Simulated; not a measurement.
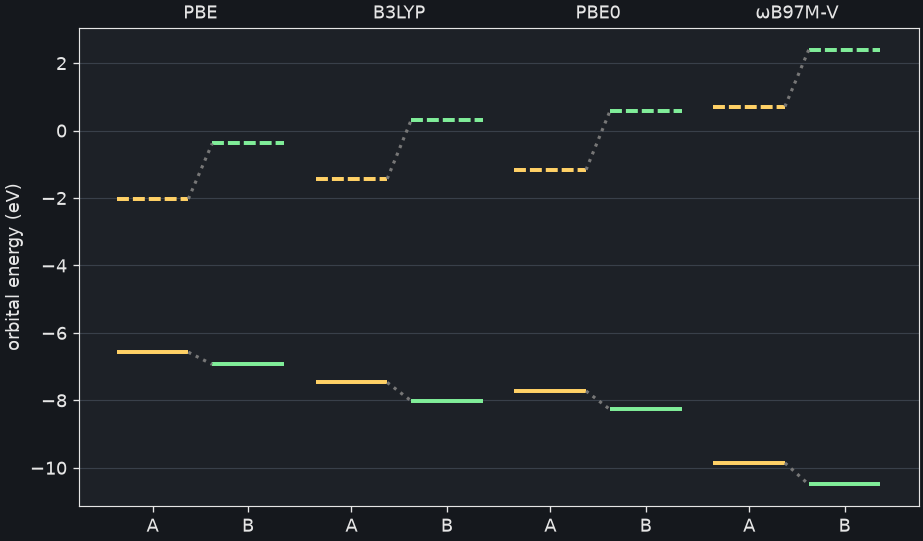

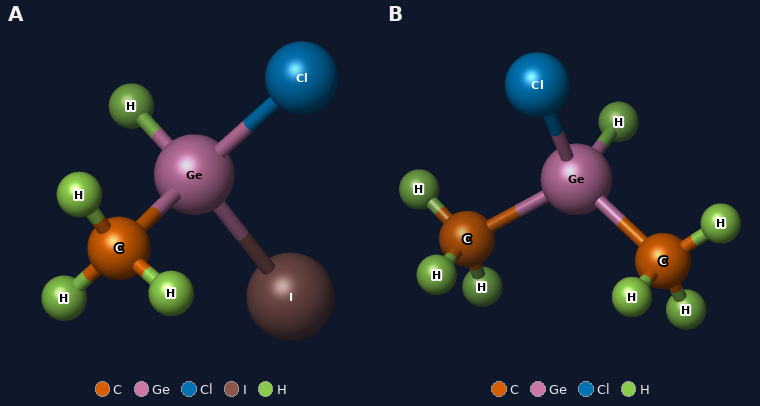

One change: A, CH₄ClGeI (SMILES [CH3][Ge@@H]([Cl])[I]), becomes B, C₂H₇ClGe (SMILES [CH3][GeH]([CH3])[Cl]). I on Ge is replaced by CH₃. HOMO (solid) and LUMO (dashed) computed in def2-TZVPP at PBE0-D4/def2-TZVP geometries, both minima by their frequencies, gas phase. Empty levels above zero depend strongly on the basis.

### What does the change do to HOMO and LUMO?

PBE: the HOMO falls by 0.36 eV, the LUMO rises by 1.64 eV, and the separation goes from 4.55 to 6.55 eV. B3LYP: the HOMO falls by 0.54 eV, the LUMO rises by 1.74 eV, and the separation goes from 6.04 to 8.32 eV. PBE0: the HOMO falls by 0.55 eV, the LUMO rises by 1.74 eV, and the separation goes from 6.56 to 8.85 eV. ωB97M-V: the HOMO falls by 0.64 eV, the LUMO rises by 1.69 eV, and the separation goes from 10.57 to 12.89 eV.

### Do the functionals agree on the effect?

They agree on the direction for both levels; the HOMO shift lies between −0.64 and −0.36 eV and the LUMO shift between 1.64 and 1.74 eV, while the separations themselves differ by up to 6.3 eV between functionals.

Caveats: core potentials past krypton; spin-orbit coupling is left out, and with I it can shift these values.
